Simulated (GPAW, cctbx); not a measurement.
# GaP: deformation density and structure factors from DFT

Aim: compute the bonding part of the density of GaP, find which reflections carry it, and see how it biases an ordinary refinement.

The structure was built from the zinc-blende structure type, with a starting volume within about 10 % of a database entry's, and then relaxed; it need not be the stable form. All numbers below are calculated.

## 1. Relax the structure

The density hangs on the geometry, so cell and atoms are relaxed first, with the symmetry held. The cutoff is set higher than for the density because stress converges slowly with plane waves.

Settings: GPAW 26.7.0, PBE, 570 eV, 5×5×5 k-points, Fermi–Dirac width 0.05 eV, BFGS to 0.03 eV/Å.

```text
cell
1.0
     0.000000000    2.629968104    2.629968104
     2.629968104    0.000000000    2.629968104
     2.629968104    2.629968104    0.000000000
Ga P
1 1
Direct
0.000000000 0.000000000 0.000000000
0.750000000 0.750000000 0.750000000
```

```console
$ OMP_NUM_THREADS=1 mpirun -n 4 gpaw python run.py > gpaw.log
```

```text
BFGS:    0       -8.717337        2.059491
BFGS:    1       -8.870052        1.407377
BFGS:    2       -9.020113        0.210602
BFGS:    3       -9.024153        0.028100
cell  3.9180 3.9180 3.9180  60.00 60.00 60.00
volume 42.530 A^3, largest force 0.000 eV/A, largest stress 0.21 GPa
```

The cell moved far, while the k-mesh and basis were chosen for the start, so the final shape may be somewhat biased.

After 3 steps the volume has changed by +16.9 % and the energy by -0.307 eV; the largest stress left is 0.21 GPa. It took 5.9 s on 4 cores of Arm Neoverse V2 (shared host), peak memory 0.62 GiB.

Relaxed structure: F-43m (no. 216), a = 5.5409 Å, b = 5.5409 Å, c = 5.5409 Å, α = 90.00°, β = 90.00°, γ = 90.00°.

| atom | mult. | x | y | z |
| --- | --- | --- | --- | --- |
| Ga1 | 4 | 0 | 0 | 0 |
| P1 | 4 | 1/4 | 3/4 | 3/4 |

## 2. Density and charge transfer

X-rays see the whole electron density, so the PAW density is rebuilt with its core regions. Subtracting spherical free atoms from the same code cancels the cores and leaves the deformation density Δρ, the part due to bonding.

Settings: PBE, 450 eV, 6×6×6 k-points, Fermi–Dirac width 0.05 eV; primitive cell of 2 atoms.

```console
$ OMP_NUM_THREADS=1 mpirun -n 4 gpaw python run.py > gpaw.log
```

```text
|iter:   1|       0s |   -9.228785 | -0.31 |       |
|iter:   2|       0s |   -9.195106 | -2.26 | -0.83 |
|iter:   3|       0s |   -9.050923 | -1.77 | -0.87 |
...
|iter:   6|       0s |   -9.052050c| -5.55 | -2.78 |
|iter:   7|       0s |   -9.052051c| -6.97 | -3.87 |
|iter:   8|       0s |   -9.052051c| -7.85c| -4.52c|
```

```text
grid (40, 40, 40)  electrons 46.000  moved by bonding 0.496 e
deformation density beyond 0.5 A of the nuclei: max 0.152, min -0.079 e/A^3
atom        x       y       z   Voronoi charge  moment
Ga1    0.0000  0.0000  0.0000      0.192       0.00
P 2    0.2500  0.2500  0.2500     -0.192       0.00
mean inner potential of superposed free atoms 14.189 V
total magnetic moment 0.000 muB
```

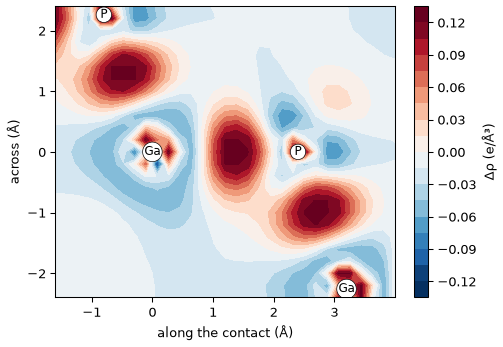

Deformation density in a plane through the shortest contact of the Ga atom at the origin; red gains electrons, blue loses them.

P gains most (-0.19 e) and Ga loses most (+0.19 e), as electronegativity suggests. Such charges fall far short of formal ones, since overlapping free atoms already put density on their neighbours. Along the shortest contact from the Ga atom at the map's origin, Ga–P at 2.40 Å, Δρ is +0.13 e/Å³ at the midpoint and highest, +0.15, 1.43 Å from Ga (points within 0.5 Å of a nucleus left out): a bond charge, the mark of covalency, pulled towards P. Point values carry grid noise of about 0.01 e/Å³. The run needed 8 iterations, 3 s.

## 3. From the density to structure factors

The Fourier components of Δρ, added to those of the free atoms, give the static X-ray structure factors; the Mott–Bethe relation turns them into the Fourier components V of the potential that fast electrons feel.

```text
static structure factors of the conventional cell: F in electrons, V (Mott-Bethe) in volts
   h  k  l      d  |F| table  |F| free   |F| DFT   change   |V| free  |V| DFT  change %
   1  1  1  3.1990   115.577   115.683   116.136    0.453     6.266    6.099     -2.7
   0  2  0  2.7705    59.333    59.237    58.768   -0.470     0.985    1.082      9.9
   0  2  2  1.9590   129.036   128.719   128.350   -0.369     5.716    5.754      0.7
   1  3  1  1.6706    92.709    92.312    91.860   -0.452     3.466    3.503      1.1
   2  2  2  1.5995    50.528    50.094    50.357    0.263     0.959    0.943     -1.6
   0  4  0  1.3852   109.638   109.251   109.072   -0.179     3.865    3.874      0.2
   1  3  3  1.2712    79.907    79.619    79.986    0.367     2.545    2.530     -0.6
   0  4  2  1.2390    42.567    42.355    42.533    0.178     0.895    0.888     -0.8
   2  4  2  1.1310    96.740    96.460    96.655    0.195     3.017    3.011     -0.2
   3  3  3  1.0663    70.688    70.494    70.512    0.018     2.066    2.065     -0.0
   1  5  1  1.0663    70.688    70.494    70.633    0.138     2.066    2.061     -0.2
   0  4  4  0.9795    86.894    86.682    86.864    0.183     2.516    2.511     -0.2
   1  5  3  0.9366    63.550    63.407    63.495    0.088     1.759    1.757     -0.1
   2  4  4  0.9235    32.167    32.104    32.130    0.026     0.733    0.732     -0.1
```

The largest X-ray change is -0.47 e on 020, 0.8 % of |F|. For electrons V goes as (Z − F)/g², so a change of F counts against Z − F, which is small at low angle and wherever the atoms' terms cancel: |V| of 020 moves by +9.9 % (0.98 to 1.08 V) against -0.8 % in |F|. The last three rows still change by up to 0.18 e, so the effect has not died out in this range. The tabulated Hartree–Fock atoms differ from the free DFT atoms by up to 0.43 e, so the choice of reference atom matters too.

## 4. The functional ladder

The same geometry is run with other functionals, to see whether the bonding signal is larger than the spread between approximations. Free atoms are LDA for LDA and PBE otherwise, meta-GGAs and hybrids keep PBE cores; hybrids take a coarser mesh, so PBE is repeated on it.

```csv
run,ΔF 020 (e),ΔF 111 (e),ΔF 131 (e),q(P) (e),moved (e),time
PBE,-0.470,+0.453,-0.452,-0.192,0.496,3 s
LDA,-0.425,+0.429,-0.447,-0.172,0.472,2.8 s
RPBE,-0.484,+0.462,-0.447,-0.207,0.521,3.1 s
r2SCAN,-0.454,+0.449,-0.496,-0.199,0.527,4.3 s
HSE06 4×4×4,-0.518,+0.467,-0.525,-0.212,0.550,59 s
PBE 4×4×4,-0.499,+0.484,-0.464,-0.202,0.515,2.9 s
PBE 300 eV,-0.469,+0.452,-0.452,-0.192,0.494,2.7 s
PBE 650 eV,-0.470,+0.452,-0.452,-0.192,0.497,3.7 s
PBE 3×3×3,-0.556,+0.548,-0.487,-0.221,0.553,2.8 s
PBE width 1.2 (unsound),-0.373,+0.319,-0.363,-0.149,0.394,3.4 s
```

At the base's settings ΔF(020) spans -0.484 to -0.425 e, a spread of 13 % of the PBE value; over the three listed reflections the spread is at most 13 %, so sign and size hold across the functionals. Like for like on the coarse mesh, ΔF(020) goes from -0.499 e (PBE) to -0.518 e (HSE06), at 20 times the time; the mesh alone moves PBE by -0.029 e. The run marked unsound (smearing far too wide) misses ΔF(020) by 0.097 e. The hybrid runs use crystal symmetry and a single coarse mesh, with no separate check of either. Times are from shared hosts.

## 5. Refining ordinary atoms against data with bonding

Routine crystallography fits spherical atoms. To see the bias, intensities are simulated from tabulated atoms plus the DFT change ΔF, so that bonding alone can misfit (2732 reflections of the full sphere, merged to the counts below, to 0.4 Å, 1.5 % proportional noise plus counting noise, assumed isotropic U as listed, Δρ smeared by the mean U) and refined with cctbx over different ranges.

```
                    range  data      R1  GooF  U Ga1 (true 0.006)  U P1 (true 0.0076)  largest shift (Å)  Δρ max, min (e/Å³)
                 all data   173  0.0028  0.88              0.0060              0.0076             0.0000         0.11, -0.09
 low resolution, d > 0.84    27  0.0033  1.16              0.0059              0.0075             0.0000         0.08, -0.06
     high order, d < 0.75   137  0.0027  0.84              0.0060              0.0076             0.0000         0.04, -0.06
occupancies free, d > 0.7    42  0.0028  1.06              0.0060              0.0075             0.0000         0.08, -0.05
```

With all data GooF is 0.88, so at this noise the bonding hardly shows; the top residual peak, near noise level, lies 1.06 Å from P and 1.33 Å from Ga, between them. No U is off by more than 3 s.u. at low resolution. Symmetry fixes every coordinate, so the shifts are zero by construction. With Ga1 held at 1 and the scale free, the other occupancies refine to P1 0.997(0.003), within three s.u. of full.

## 6. Answer

Bonding moves 0.50 e in the primitive cell of GaP and changes the structure factors of the conventional cell in the table above by at most 0.47 e (020, 0.8 %). The shortest bond, Ga–P, has Δρ = +0.13 e/Å³ at its midpoint, a covalent bond charge. At the base's settings ΔF(020) spans -0.484 to -0.425 e, a spread of 13 % of the PBE value; over the three listed reflections the spread is at most 13 %, so sign and size hold across the functionals. With all data GooF is 0.88, so at this noise the bonding hardly shows. Limits: static density, frozen cores, no spin–orbit coupling.

[Outputs are excerpts: Python notices, other lines and further rows are left out; steps that failed or that the build refused (PBEsol, TPSS) are not shown.]

[Logs are printed without paths, hosts, clocks, repeated set-up lines and the standing remarks that a program may print on its own settings, such as how far it seeks lower states.]
